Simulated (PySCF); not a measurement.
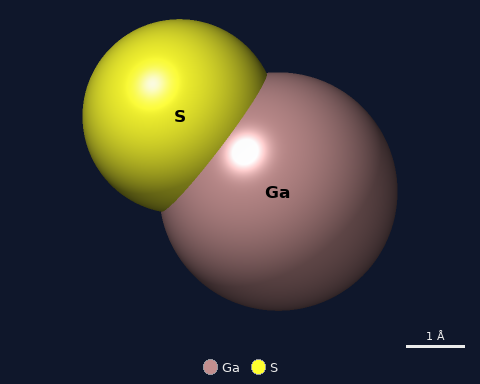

A diatomic species, drawn at its CCSD/3-21G (UHF) bond length. The species is neutral and a spin doublet. Singly occupied orbitals: σ↑. Program: PySCF 2.14.0; non-relativistic.

Give the equilibrium distance, the harmonic wavenumber and the dissociation energy to ground-configuration atoms with CCSD/3-21G (UHF); HF/3-21G (UHF); MP2/3-21G (UHF); PBE/3-21G (UKS); PBE0/3-21G (UKS); SCS-MP2/3-21G (UHF); TPSS/3-21G (UKS); r2SCAN/3-21G (UKS).

The species is GaS.

```json
{"level": "CCSD/3-21G (UHF)", "r_e (Å)": "2.184", "ω_e (cm⁻¹)": "403", "D_e (eV)": "2.97"}
{"level": "HF/3-21G (UHF)", "r_e (Å)": "2.205", "ω_e (cm⁻¹)": "342", "D_e (eV)": "1.88"}
{"level": "MP2/3-21G (UHF)", "r_e (Å)": "2.122", "ω_e (cm⁻¹)": "450", "D_e (eV)": "2.96"}
{"level": "PBE/3-21G (UKS)", "r_e (Å)": "2.145", "ω_e (cm⁻¹)": "431", "D_e (eV)": "4.14"}
{"level": "PBE0/3-21G (UKS)", "r_e (Å)": "2.139", "ω_e (cm⁻¹)": "429", "D_e (eV)": "3.75"}
{"level": "SCS-MP2/3-21G (UHF)", "r_e (Å)": "2.131", "ω_e (cm⁻¹)": "430", "D_e (eV)": "2.85"}
{"level": "TPSS/3-21G (UKS)", "r_e (Å)": "2.142", "ω_e (cm⁻¹)": "435", "D_e (eV)": "4.02"}
{"level": "r2SCAN/3-21G (UKS)", "r_e (Å)": "2.124", "ω_e (cm⁻¹)": "450", "D_e (eV)": "4.13"}
```
